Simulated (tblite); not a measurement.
**Geometry relaxation, with input and output: C$_{2}$H$_{5}$CaP (charge +2)**

- system: C$_{2}$H$_{5}$CaP, charge +2
- method: GFN2-xTB geometry optimisation, gas phase (tblite 0.8.0)

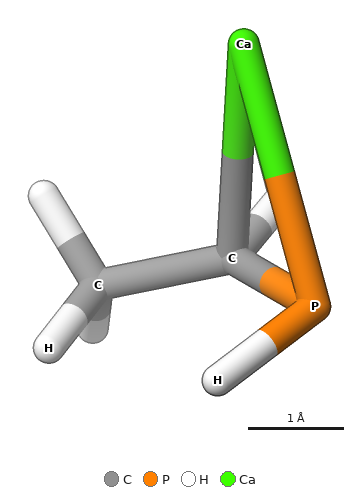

Figure 1. The input geometry (stick view, seen at a tilt). Sticks mark near contacts.

Results in brief:

- outcome: converged
- total energy: −239.0340 eV
- hardware: 1 CPU thread, shared host
- peak memory: 0.4 GiB

Input:
```
{"job": {"kind": "relax", "xc": "GFN2-xTB", "basis": "xTB"}, "charge": 2, "multiplicity": 1}
C     -0.774400    -0.339300     0.068700
C      0.254400     0.718400    -0.067300
P      1.942700     0.555200    -0.193900
H     -1.357100    -0.196100     0.994600
H     -1.532400    -0.238900    -0.729200
H     -0.386100    -1.352400     0.038500
H     -0.103200     1.752000    -0.040100
H      1.993300    -0.865600    -0.170200
Ca     1.003700     1.533100     2.323900
```

The first line tells a small driver script what to run in tblite; the rest is the geometry in Å.

Launched with:
```bash
OMP_NUM_THREADS=1 python <driver script> task.json out
```

Log:
```
step      E/eV     max force
  0    -238.54579    2.259
  1    -238.63326    0.901
  2    -238.67157    0.778
  3    -238.72541    0.782
  4    -238.74632    0.727
  5    -238.77973    0.579
  6    -238.80038    0.741
  7    -238.82211    0.629
  8    -238.84087    0.395
  9    -238.85716    0.344
 10    -238.87157    0.389
 11    -238.88448    0.349
 12    -238.89713    0.317
 13    -238.91275    0.427
 14    -238.93099    0.472
 15    -238.94916    0.425
 16    -238.96379    0.286
 17    -238.97292    0.268
 18    -238.97963    0.290
 19    -238.98666    0.251
 20    -238.99341    0.219
 21    -238.99845    0.136
 22    -239.00050    0.100
 23    -239.00161    0.091
 24    -239.00307    0.093
 25    -239.00513    0.125
 26    -239.00711    0.107
 27    -239.00846    0.105
 28    -239.00953    0.115
 29    -239.01083    0.103
 30    -239.01249    0.111
 31    -239.01413    0.112
 32    -239.01527    0.083
 33    -239.01607    0.081
 34    -239.01689    0.079
 35    -239.01798    0.121
 36    -239.01926    0.147
 37    -239.02048    0.116
 38    -239.02157    0.098
 39    -239.02272    0.131
 40    -239.02411    0.166
 41    -239.02539    0.139
 42    -239.02605    0.073
 43    -239.02628    0.038
 44    -239.02640    0.035
 45    -239.02656    0.057
 46    -239.02683    0.075
 47    -239.02725    0.077
 48    -239.02771    0.060
 49    -239.02805    0.049
 50    -239.02828    0.053
 51    -239.02853    0.056
 52    -239.02887    0.058
 53    -239.02926    0.062
 54    -239.02955    0.043
 55    -239.02973    0.048
 56    -239.02990    0.048
 57    -239.03023    0.052
 58    -239.03080    0.066
 59    -239.03158    0.067
 60    -239.03226    0.069
 61    -239.03275    0.063
 62    -239.03323    0.057
 63    -239.03359    0.039
 64    -239.03377    0.025
 65    -239.03384    0.024
 66    -239.03388    0.024
 67    -239.03394    0.021
 68    -239.03400    0.019
 69    -239.03403    0.008
```

Trajectory as extended XYZ (Å, eV, eV/Å), 11 of the 70 frames kept, from step=0 to step=69:
```
9
Properties=species:S:1:pos:R:3:forces:R:3 step=0 energy=-238.54579
C    -0.7744   -0.3393    0.0687   -0.0300   0.4330  -0.4740
C     0.2544    0.7184   -0.0673   -1.8540  -0.0670   1.2890
P     1.9427    0.5552   -0.1939    1.8430  -0.0240  -0.1520
H    -1.3571   -0.1961    0.9946   -0.2160   0.0000  -0.0570
H    -1.5324   -0.2389   -0.7292    0.0740  -0.0150  -0.0190
H    -0.3861   -1.3524    0.0385    0.2390  -0.3040  -0.0470
H    -0.1032    1.7520   -0.0401   -0.5700   0.2880  -0.5570
H     1.9933   -0.8656   -0.1702    0.0240  -0.2690   0.0640
Ca    1.0037    1.5331    2.3239    0.4900  -0.0420  -0.0480
9
Properties=species:S:1:pos:R:3:forces:R:3 step=7 energy=-238.82211
C    -0.7730   -0.3240    0.0716   -0.2400  -0.1450  -0.0390
C     0.2122    0.7629    0.0793   -0.4870  -0.2640  -0.2980
P     1.9378    0.5568   -0.1558    0.3860   0.1210  -0.0250
H    -1.4501   -0.2400    0.9445   -0.0740  -0.0550  -0.0180
H    -1.4929   -0.2225   -0.7600    0.1650   0.0790  -0.0490
H    -0.3513   -1.3354    0.0269    0.0920   0.0190   0.0950
H    -0.2303    1.7435   -0.1661    0.0130   0.1660   0.0960
H     2.0055   -0.8899   -0.1405   -0.1440   0.0800   0.1620
Ca    1.1829    1.5151    2.3250    0.2880  -0.0010   0.0760
9
Properties=species:S:1:pos:R:3:forces:R:3 step=14 energy=-238.93099
C    -0.8069   -0.3544    0.0411    0.0770   0.1200  -0.0280
C     0.1415    0.7609    0.0271   -0.3330  -0.0610   0.1340
P     1.8934    0.6122   -0.1423   -0.0700  -0.0220   0.0050
H    -1.5698   -0.3034    0.8605    0.2720   0.1630  -0.3500
H    -1.4492   -0.2327   -0.8614    0.1490  -0.3050   0.2500
H    -0.3174   -1.3459    0.0819   -0.2400   0.2540  -0.1490
H    -0.3088    1.7568   -0.1727    0.0150  -0.1560   0.1130
H     1.9361   -0.8250    0.0100    0.0360   0.0080   0.0620
Ca    1.5222    1.4981    2.3806    0.0950   0.0000  -0.0360
9
Properties=species:S:1:pos:R:3:forces:R:3 step=21 energy=-238.99845
C    -0.8284   -0.3711   -0.0101    0.0750   0.0390  -0.0960
C     0.0595    0.7676    0.0200    0.0450   0.0050   0.0350
P     1.8177    0.6589   -0.0947   -0.0780   0.0190   0.0320
H    -1.6556   -0.2685    0.7129   -0.0050   0.0070   0.0190
H    -1.4037   -0.3640   -0.9503   -0.0860   0.0180  -0.1040
H    -0.3294   -1.3408    0.0753   -0.0390  -0.0380   0.0910
H    -0.4240    1.7510   -0.1230    0.0300  -0.0840   0.0650
H     1.8891   -0.7606    0.1756    0.0460  -0.0500  -0.0610
Ca    1.9157    1.4941    2.4192    0.0130   0.0820   0.0190
9
Properties=species:S:1:pos:R:3:forces:R:3 step=28 energy=-239.00953
C    -0.8404   -0.3773   -0.0368    0.0460   0.0130   0.0370
C     0.0557    0.7510    0.0314    0.0310   0.0300   0.0160
P     1.8101    0.6547   -0.0602   -0.0050  -0.0160  -0.0310
H    -1.6616   -0.2486    0.6880   -0.0880  -0.0350  -0.0190
H    -1.4130   -0.3698   -0.9829    0.0270  -0.0110   0.0240
H    -0.3518   -1.3465    0.0906   -0.0540  -0.0840  -0.0570
H    -0.4351    1.7310   -0.0823    0.0520   0.0340   0.0360
H     1.9174   -0.7753    0.1471   -0.0090   0.0140  -0.0050
Ca    1.9597    1.5472    2.4299    0.0000   0.0550  -0.0010
9
Properties=species:S:1:pos:R:3:forces:R:3 step=34 energy=-239.01689
C    -0.8466   -0.3837   -0.0390   -0.0680  -0.0200   0.0090
C     0.0594    0.7362    0.0546    0.0190  -0.0280   0.0240
P     1.8114    0.6470   -0.0498    0.0050  -0.0610   0.0110
H    -1.6954   -0.2539    0.6552    0.0030  -0.0090   0.0090
H    -1.4010   -0.3673   -0.9954    0.0370   0.0430  -0.0370
H    -0.3931   -1.3724    0.0785    0.0470   0.0370  -0.0110
H    -0.4150    1.7274   -0.0307   -0.0220  -0.0020   0.0390
H     1.9354   -0.7855    0.1205   -0.0120   0.0400   0.0340
Ca    1.9858    1.6188    2.4309   -0.0090   0.0000  -0.0780
9
Properties=species:S:1:pos:R:3:forces:R:3 step=41 energy=-239.02539
C    -0.8683   -0.3931   -0.0555    0.0170   0.0050   0.0020
C     0.0463    0.7137    0.1060   -0.0280   0.0040  -0.0060
P     1.7907    0.6192   -0.0275    0.0130   0.1120  -0.0160
H    -1.7546   -0.2780    0.5905    0.0270  -0.0110  -0.0120
H    -1.3474   -0.3407   -1.0516   -0.0080   0.0040   0.0210
H    -0.4206   -1.3846    0.0572    0.0010   0.0140  -0.0260
H    -0.4265    1.7106    0.0846   -0.0010  -0.0180   0.0080
H     1.9395   -0.7956    0.1550   -0.0270  -0.1340   0.0230
Ca    2.0819    1.7149    2.3662    0.0050   0.0240   0.0060
9
Properties=species:S:1:pos:R:3:forces:R:3 step=48 energy=-239.02771
C    -0.8671   -0.3937   -0.0610    0.0480   0.0040  -0.0240
C     0.0467    0.7108    0.1160   -0.0250   0.0170   0.0140
P     1.7901    0.6072   -0.0203   -0.0340  -0.0330   0.0360
H    -1.7554   -0.2937    0.5826    0.0210  -0.0130   0.0170
H    -1.3424   -0.3233   -1.0562   -0.0360   0.0040  -0.0190
H    -0.4136   -1.3834    0.0296   -0.0150  -0.0300  -0.0020
H    -0.4336    1.7037    0.1139    0.0320   0.0170  -0.0090
H     1.9152   -0.8196    0.1684    0.0040   0.0350   0.0050
Ca    2.1011    1.7585    2.3520    0.0040  -0.0010  -0.0170
9
Properties=species:S:1:pos:R:3:forces:R:3 step=55 energy=-239.02973
C    -0.8653   -0.3975   -0.0783   -0.0040   0.0130  -0.0020
C     0.0392    0.7102    0.1252    0.0140  -0.0030  -0.0120
P     1.7789    0.5925    0.0116    0.0170  -0.0170  -0.0140
H    -1.7430   -0.3222    0.5828   -0.0110  -0.0060   0.0060
H    -1.3570   -0.3058   -1.0639   -0.0280   0.0060   0.0050
H    -0.4065   -1.3873   -0.0103   -0.0120   0.0140  -0.0180
H    -0.4323    1.7076    0.1261   -0.0120  -0.0240   0.0020
H     1.8864   -0.8334    0.1934    0.0360   0.0140   0.0280
Ca    2.1406    1.8024    2.3382    0.0000   0.0040   0.0060
9
Properties=species:S:1:pos:R:3:forces:R:3 step=62 energy=-239.03323
C    -0.8719   -0.3973   -0.1100   -0.0300  -0.0390   0.0090
C     0.0418    0.6967    0.1240   -0.0020  -0.0320   0.0030
P     1.7807    0.5632    0.0503   -0.0080   0.0020  -0.0120
H    -1.7087   -0.3768    0.6089    0.0070   0.0370  -0.0030
H    -1.4329   -0.2538   -1.0515    0.0310   0.0400   0.0260
H    -0.4098   -1.3860   -0.1199    0.0170  -0.0240  -0.0180
H    -0.4205    1.6974    0.1381   -0.0210   0.0040  -0.0180
H     1.8925   -0.8558    0.2723    0.0010   0.0060   0.0030
Ca    2.1699    1.8789    2.3127    0.0060   0.0060   0.0110
9
Properties=species:S:1:pos:R:3:forces:R:3 step=69 energy=-239.03403
C    -0.8742   -0.4020   -0.1134    0.0050   0.0040  -0.0040
C     0.0406    0.6896    0.1274   -0.0080   0.0010   0.0020
P     1.7792    0.5601    0.0572   -0.0030   0.0030  -0.0010
H    -1.7071   -0.3830    0.6096    0.0030   0.0020   0.0020
H    -1.4365   -0.2340   -1.0487    0.0000   0.0000  -0.0020
H    -0.4149   -1.3921   -0.1420   -0.0010  -0.0040   0.0010
H    -0.4261    1.6889    0.1377    0.0050  -0.0040   0.0000
H     1.8947   -0.8564    0.2893    0.0000  -0.0020   0.0000
Ca    2.1853    1.8953    2.3079    0.0000   0.0000   0.0000
```

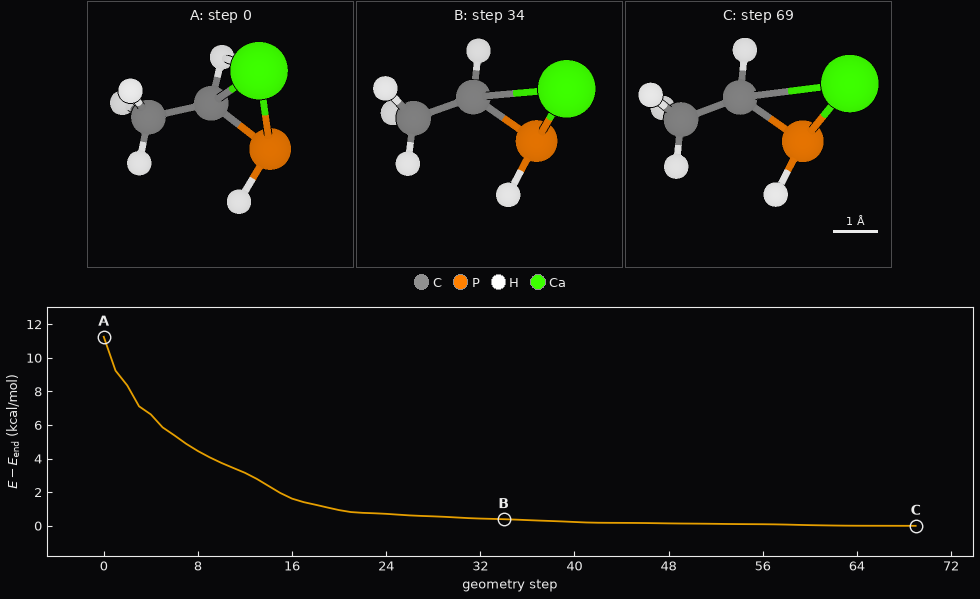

Figure 2. Frames of the relaxation (ball-and-stick view, seen at a tilt) above the curves, on which the letters mark them (steps are counted from 0).

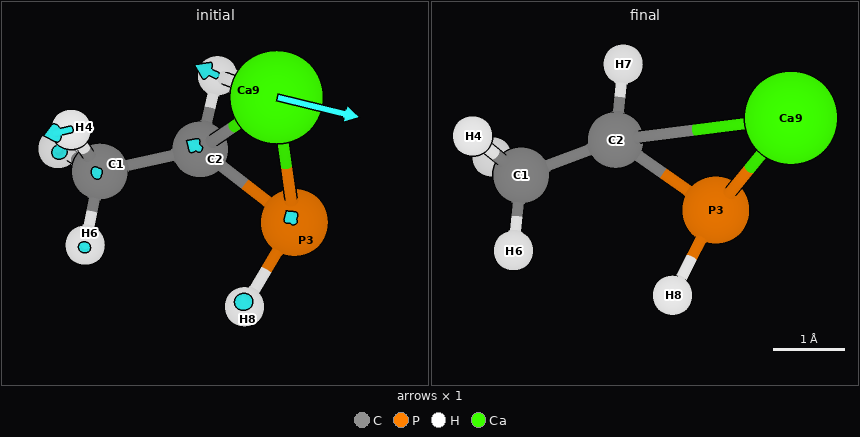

Figure 3. Before (left) and after (right) the relaxation, at one scale (ball-and-stick view, seen at a tilt). The teal arrows give the displacements, at true length. Over 69 geometry steps the energy falls by 11.3 kcal/mol. Largest force component: 1.9 eV/Å at the start, 0.008 eV/Å at the end. The atom that moves furthest after the best rigid fit is Ca9 (1.24 Å). By element the largest moves are Ca 1.24 Å, H 0.54 Å, C 0.31 Å, P 0.29 Å. Distances before and after: H7–Ca9 2.619 → 3.402 Å, C2–Ca9 2.635 → 3.288 Å, P3–Ca9 2.860 → 2.648 Å, C2–P3 1.701 → 1.745 Å. Among the angles that change: C1–C2–Ca9 109.6° → 143.2°, C2–P3–Ca9 64.9° → 94.7°, P3–C2–Ca9 79.3° → 53.4°. (Atoms are counted from 1 in the order of the input.)

Cost: the GFN2-xTB geometry optimisation behind this (9 atoms in its input) needed 0.17 s on one thread of AMD EPYC 9B45. The machine was shared, so the time is rough.
